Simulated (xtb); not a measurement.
# One shape, several levels: CHO2 (SMILES [O]C=O)

Wanted: a comparison of 3 runs (GFN-FF, GFN2-xTB, GFN1-xTB) of CHO2. 

The calculation is run with xtb 6.7.1.

4 further runs of the same task are left out: 2 that didn't finish, 2 set aside as unsound or not needed.

### Step 1. Starting point

The species is CHO2 (4 atoms), meant as a doublet with charge 0. SMILES: `[O]C=O`. The shape is that of a PBE0-D4/def2-TZVP optimisation.

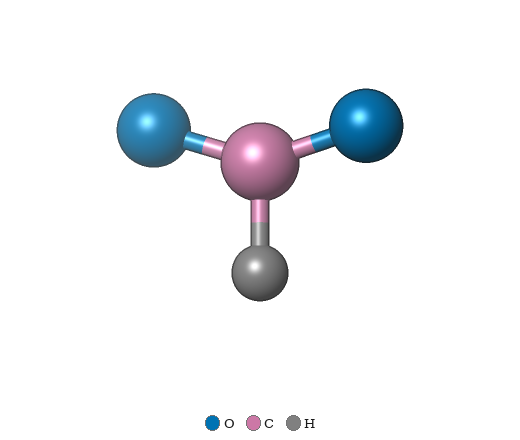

Viewed from a chosen angle; oxygen blue, carbon pink, hydrogen grey.

### Step 2. Energy and forces at GFN-FF (run 1)

Contents of .CHRG:

```
0
```

Contents of .UHF:

```
1
```

Contents of coord:

```
$coord
     -2.152587028561      0.075966990210      0.910659019457  o
     -0.008503767561     -0.184626242376      0.134170554848  c
      1.917127153433     -1.427121169317      0.260782205198  o
      0.349221387831      1.422207881393     -1.344162192446  h
$end
```

Command:

```console
$ xtb coord --grad --gfnff | tee run.log
```

Output:

```text
* xtb version 6.7.1
[...]
         ::                     SUMMARY                     ::
         :::::::::::::::::::::::::::::::::::::::::::::::::::::
         :: total energy              -0.657606918657 Eh    ::
         :: gradient norm              0.085945752125 Eh/a0 ::
         ::.................................................::
         :: bond energy               -0.608266168922 Eh    ::
         :: angle energy               0.013315966364 Eh    ::
         :: torsion energy             0.000000000048 Eh    ::
         :: repulsion energy           0.044885287610 Eh    ::
         :: electrostat energy        -0.106830084980 Eh    ::
         :: dispersion energy         -0.000711918776 Eh    ::
         :: HB energy                  0.000000000000 Eh    ::
         :: XB energy                  0.000000000000 Eh    ::
         :: bonded atm energy          0.000000000000 Eh    ::
         :: external energy            0.000000000000 Eh    ::
         :: add. restraining           0.000000000000 Eh    ::
         :: total charge               0.000000000000 e     ::
[...]
molecular dipole:
                 x           y           z       tot (Debye)
 q only:        0.141       0.636      -0.585       2.224
           -------------------------------------------------
          | TOTAL ENERGY               -0.657606918657 Eh   |
          | GRADIENT NORM               0.085945752125 Eh/α |
           -------------------------------------------------
########################################################################
[WARNING] Runtime exception occurred
-1- gfnff_setup: Could not read topology file.
########################################################################
[...]
```

Standard error:

```text
normal termination of xtb
```

Wall time 0.015 s (1 thread of Arm Neoverse V1, shared host).

### Step 3. Energy and forces at GFN2-xTB (run 2)

Contents of start.xyz:

```xyz
4
CHO2
O     -1.139100     0.040200     0.481900
C     -0.004500    -0.097700     0.071000
O      1.014500    -0.755200     0.138000
H      0.184800     0.752600    -0.711300
```

Command:

```console
$ xtb start.xyz -u 1 --json --grad --gfn 2 | tee run.log
```

Output:

```text
* xtb version 6.7.1
[...]
          :  # basis functions                  13          :
[...]
          :  # electrons                        17          :
[...]
          :  Hamiltonian                  GFN2-xTB          :
[...]
          :  net charge                          0          :
          :  unpaired electrons                  1          :
[...]
   *** convergence criteria satisfied after 9 iterations ***
[...]
         ::                     SUMMARY                     ::
         :::::::::::::::::::::::::::::::::::::::::::::::::::::
         :: total energy             -10.698348974227 Eh    ::
         :: gradient norm              0.033172449140 Eh/a0 ::
         :: HOMO-LUMO gap              4.920685534057 eV    ::
         ::.................................................::
         :: SCC energy               -10.777496656653 Eh    ::
         :: -> isotropic ES            0.041256423368 Eh    ::
         :: -> anisotropic ES          0.003758476596 Eh    ::
         :: -> anisotropic XC         -0.001163863834 Eh    ::
         :: -> dispersion             -0.000900656227 Eh    ::
         :: repulsion energy           0.079147682426 Eh    ::
         :: add. restraining           0.000000000000 Eh    ::
         :: total charge              -0.000000000000 e     ::
         :::::::::::::::::::::::::::::::::::::::::::::::::::::
[...]
         9        1.0000           -0.4416224             -12.0172 (HOMO)
        10                         -0.2607906              -7.0965 (LUMO)
[...]
          | TOTAL ENERGY              -10.698348974227 Eh   |
          | GRADIENT NORM               0.033172449140 Eh/α |
          | HOMO-LUMO GAP               4.920685534057 eV   |
           -------------------------------------------------
[...]
```

Standard error:

```text
normal termination of xtb
```

It took 0.022 s on 1 thread of Arm Neoverse V1, shared host.

### Step 4. Energy and gradient at GFN1-xTB (run 3)

Contents of detailed.inp:

```
$chrg 0
$spin 1
$end
```

Contents of input.xyz:

```xyz
4

O     -1.139100     0.040200     0.481900
C     -0.004500    -0.097700     0.071000
O      1.014500    -0.755200     0.138000
H      0.184800     0.752600    -0.711300
```

Command:

```console
$ xtb input.xyz --grad --json -I detailed.inp --gfn 1 > run.log
```

Output:

```text
* xtb version 6.7.1
[...]
          :  # basis functions                  14          :
[...]
          :  # electrons                        17          :
[...]
          :  Hamiltonian                  GFN1-xTB          :
[...]
          :  net charge                          0          :
          :  unpaired electrons                  1          :
[...]
   *** convergence criteria satisfied after 10 iterations ***
[...]
         ::                     SUMMARY                     ::
         :::::::::::::::::::::::::::::::::::::::::::::::::::::
         :: total energy             -11.955737972491 Eh    ::
         :: gradient norm              0.036061940318 Eh/a0 ::
         :: HOMO-LUMO gap              5.420913112315 eV    ::
         ::.................................................::
         :: SCC energy               -12.039771750437 Eh    ::
         :: -> electrostatic           0.085241659508 Eh    ::
         :: repulsion energy           0.084556623523 Eh    ::
         :: dispersion energy         -0.000522845576 Eh    ::
         :: halogen bond corr.         0.000000000000 Eh    ::
         :: add. restraining           0.000000000000 Eh    ::
         :: total charge              -0.000000000000 e     ::
         :::::::::::::::::::::::::::::::::::::::::::::::::::::
[...]
         9        1.0000           -0.4854790             -13.2106 (HOMO)
        10                         -0.2862641              -7.7896 (LUMO)
[...]
          | TOTAL ENERGY              -11.955737972491 Eh   |
          | GRADIENT NORM               0.036061940318 Eh/α |
          | HOMO-LUMO GAP               5.420913112315 eV   |
           -------------------------------------------------
[...]
```

Standard error:

```text
normal termination of xtb
```

Wall time 0.018 s (1 thread of Arm Neoverse V1, shared host).

### Step 5. The series

```
run     level  energy (Eh)  dipole moment (D)  dispersion energy (kJ/mol)  largest force (eV/Å)  wall time
  1    GFN-FF    -0.657607               2.22                       -1.87                 3.716    0.015 s
  2  GFN2-xTB   -10.698349               2.43                       -2.36                 1.088    0.022 s
  3  GFN1-xTB   -11.955738               3.06                       -1.37                 1.228    0.018 s
```

### Step 6. What came out

| quantity | value |
| --- | --- |
| run 3: total energy | -11.95574 Eh |
| run 3: dipole moment | 3.06 D |
| run 3: HOMO energy (partly filled) | -13.21 eV |
| run 3: LUMO energy | -7.79 eV |
| run 3: dispersion energy | -1.37 kJ/mol |
| run 3: largest force on an atom | 1.228 eV/Å |

**Reading.** The dipole moment (its size) runs from 2.22 D (GFN-FF) to 3.06 D (GFN1-xTB). Force-field and semi-empirical energies have zeros of their own, so their totals don't compare. All runs together took 0.055 s, the longest 0.022 s.
